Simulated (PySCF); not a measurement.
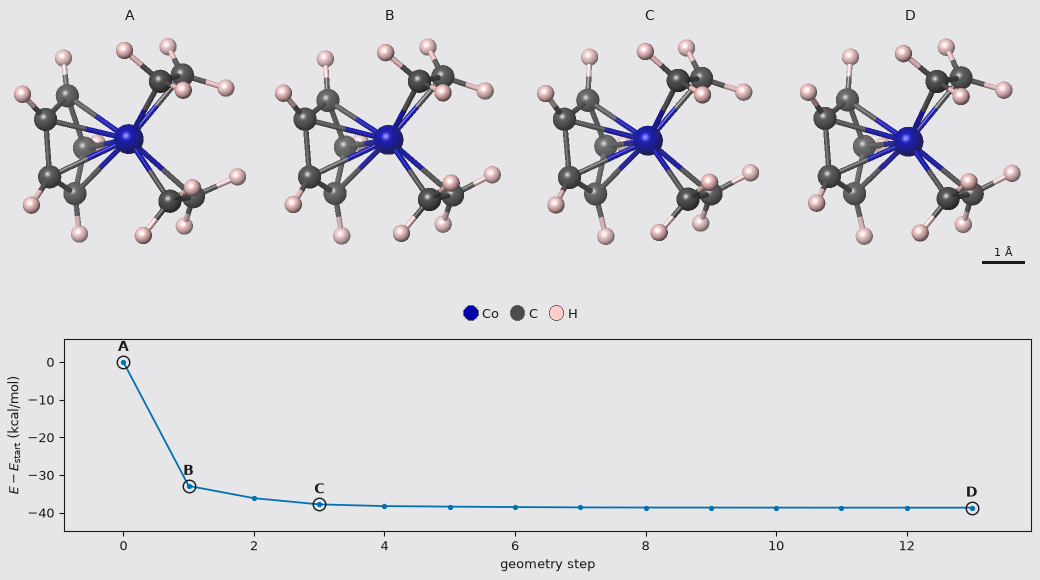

Frames of a relaxation of C$_{9}$H$_{13}$Co, marked on the history of the run. Style: ball-and-stick. Shown at a tilt.

The start comes from GFN2-xTB. Its atoms were then displaced at random by about 0.03 Å.

Level of theory: PySCF, PBE0-D3(BJ)/def2-SVP geometry optimisation, gas phase. 

Describe the path.

After 13 geometry steps the energy has fallen by 38.6 kcal/mol. The largest move after the best rigid fit is that of an H atom, 0.18 Å. Largest moves by element: H 0.18 Å, Co 0.11 Å, C 0.10 Å. Among the contacts that change: C–C 1.539 → 1.419 Å, C–Co 2.108 → 2.005 Å, C–H 0.997 → 1.089 Å, C–H 1.178 → 1.093 Å. Bond angles that change, for instance: Co–C–H 136.1° → 124.5°, C–C–H 117.2° → 126.6°, Co–C–H 132.4° → 123.8°. Cost: 5.2 min on 2 threads of Intel(R) Xeon(R) Platinum 8488C, with other jobs on the host. From step 0 to 1: H atoms move most (0.14 Å), energy −32.9 kcal/mol. From step 1 to 3: an H atom moves most (0.13 Å), energy −4.89 kcal/mol. From step 3 to 13: an H atom moves most (0.07 Å), energy −0.88 kcal/mol.
